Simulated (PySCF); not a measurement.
C$_{4}$H$_{12}$Sn (SnMe4)

Input file:

```
{"job": {"xc": "PBE", "basis": {"default": "pcSseg-1", "Sn": "us-x2c-TZVPall-2c"}, "rel": "so", "kind": "hnmr"}, "charge": 0, "multiplicity": 1}
Sn    -0.004070     0.000567     0.002769
C     -0.000275    -0.025652     2.159540
H     -1.026279     0.055828     2.547507
H      0.587981     0.816889     2.551536
H      0.439615    -0.962784     2.530685
C      2.030240     0.010061    -0.713172
H      2.050412    -0.074458    -1.809634
H      2.591032    -0.835315    -0.288135
H      2.535609     0.943785    -0.425925
C     -1.020525     1.769721    -0.695613
H     -0.931602     1.857575    -1.788251
H     -0.583182     2.667613    -0.234996
H     -2.088231     1.728065    -0.434912
C     -1.016411    -1.754257    -0.737472
H     -2.021405    -1.829427    -0.297215
H     -0.452768    -2.661346    -0.474990
H     -1.118681    -1.707435    -1.831483
```

Command:

```sh
OMP_NUM_THREADS=1 python heavy_run.py task.json out
```

Geometry: PBE0-D3(BJ)/def2-SVP.

These are results of PBE/pcSseg-1 Sn:us-x2c-TZVPall-2c, SCF density, gas phase, X2C in PySCF, not measurements.

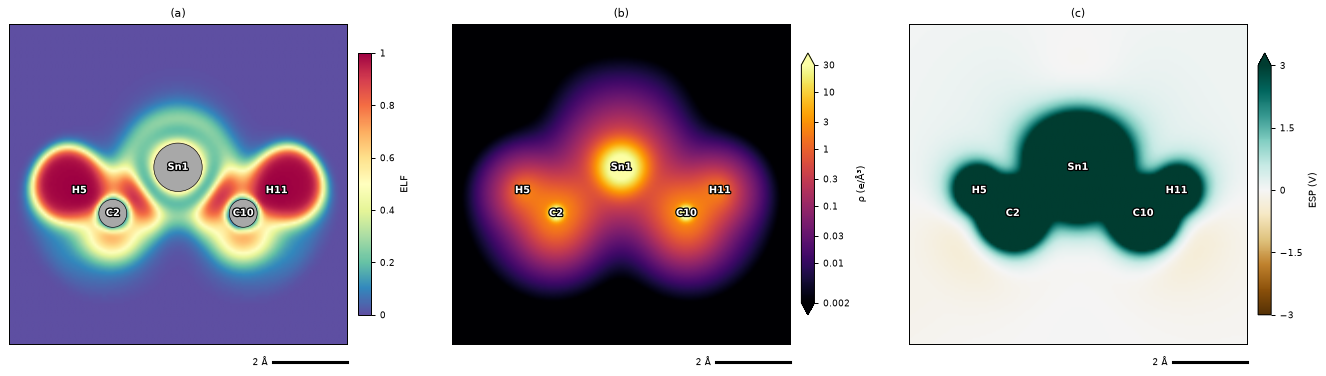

Figure 1. (a) ELF; (b) electron density; (c) molecular electrostatic potential on the plane of atoms C2, Sn1 and C10. Grey discs cover the atomic cores in the ELF map.

Question: What do the fields say about this system?

Answer:
- The section cuts through Sn, C and H sites.
- C–Sn (2.16 Å): ρ at the midpoint is about 0.7 e/Å³; the ELF peaks at about 0.90 in the valence shell of C, 0.7 Å from its nucleus, and drops to about 0.20 between the two atoms.
- C–H (1.10 Å): the density is about 1.9 e/Å³ at the midpoint; the ELF climbs to about 1 towards the hydrogen, as it does in any bond to H (a covalent bond by its length).
- Outside the dense part of the molecule the potential is most negative (−0.3 V) near C2 and C10.

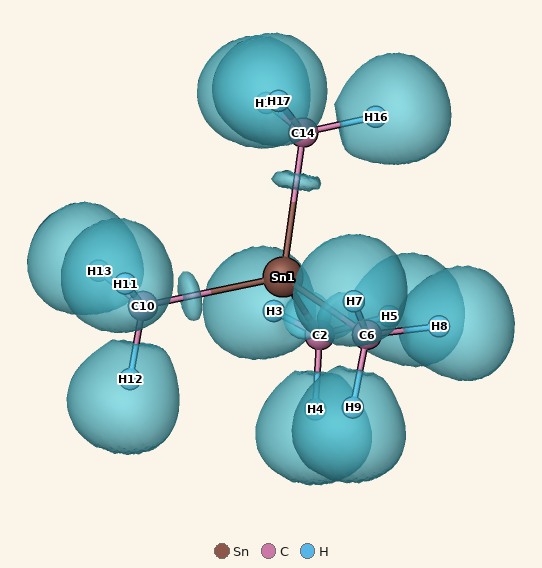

Figure 2. Isosurface of the electron localisation function at 0.85 (cyan), seen at a tilt. Only the valence region is drawn (cores and ρ < 0.01 e/Å³ removed).

Question: Where are the electrons localised?

Answer: The surface consists of twelve regions around hydrogen nuclei and four lobes of the valence shell of C pointing towards Sn (polar bonds).

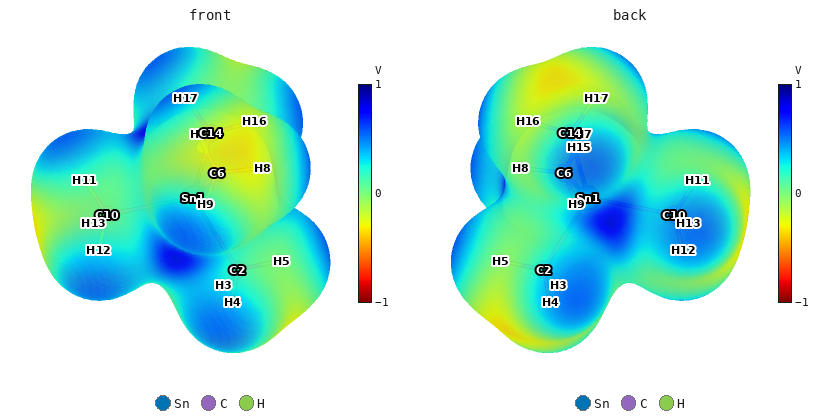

Figure 3. The molecular electrostatic potential painted on the density surface at 0.002 e/bohr³, seen from the front and from behind; red is negative and blue positive.

Question: Where is the surface potential most negative and most positive?

Answer: The most negative region (about −0.3 V) lies over C2, C6, C10 and C14, the most positive (about +0.8 V) over Sn1.

Question: How polar is the molecule by this calculation?

Answer: Its dipole moment is zero.

The PySCF run behind this (17 atoms in its input) took 46 s (wall time) on one thread of Intel Xeon 6975P-C, with a peak memory of 1.2 GiB. The host was shared with other jobs.
